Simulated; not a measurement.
## Electronic structure of CO3Si in real space

```xyz
5

C     0.0584   -1.5315   -1.2437
O     0.3356   -0.7216   -0.1347
O     0.5339   -1.4812   -2.3351
O    -0.9138   -2.4149   -0.7570
Si   -0.8377   -1.6263    0.8135
```

Geometry: BLYP-D3(BJ)/def2-SVP.

Theory: isolated molecule in a Gaussian basis; Kohn-Sham density functional theory, functional PBE0.

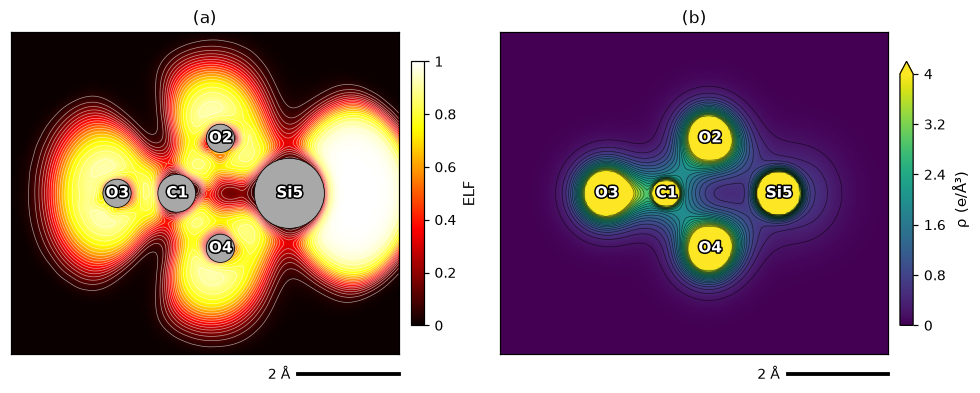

Figure 1. (a) electron localisation function; (b) total electron density on the molecular plane. Grey discs cover the atomic cores in the ELF map.

> Describe what can be read from this map.

The section cuts through C, O and Si sites. C–O (1.19 Å): ρ at the midpoint is about 3.6 e/Å³; the ELF peaks at about 0.85 between the atoms (a multiple bond). Si–O (1.76 Å): ρ at the midpoint is about 0.98 e/Å³; the ELF peaks at about 0.85 between the atoms, as expected for a shared but strongly polarised pair. The ELF also peaks beside O4, O3, Si5 and O2, away from the bonds: lone-pair regions.

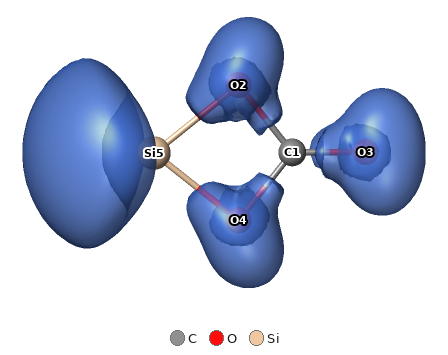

Figure 2. Isosurface of the ELF at 0.75 (blue), seen across its widest extent. Core shells and regions of very low density are left out.

> Describe the localisation domains.

The surface consists of three regions on O in which the atom's valence shell and bonds are merged and one lobe on Si, pointing away from the bonds (lone pairs).

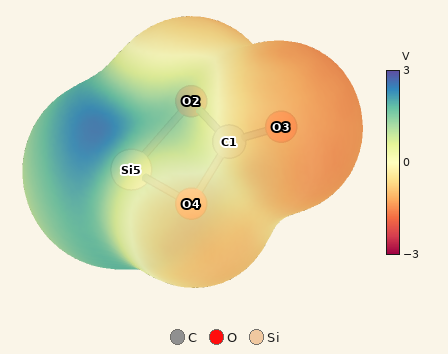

Figure 3. The molecular electrostatic potential painted on the density surface at 0.002 e/bohr³, seen at a tilt; red is negative and blue positive.

> Where is the surface potential most negative and most positive?

The most negative region (about −1.4 V) lies over O3, the most positive (about +2.5 V) over Si5. O3 is a likely acceptor of a hydrogen bond.

The run behind this (5 atoms in its input) took 14 s of wall time on one thread of Arm Neoverse N1. Command: `dft run input.yaml --threads 1 --pin off --max-ram 2610MiB --events-out events.jsonl --progress --plain --runs-dir runs`. The host was shared, so the time is rough. The program was a development build.
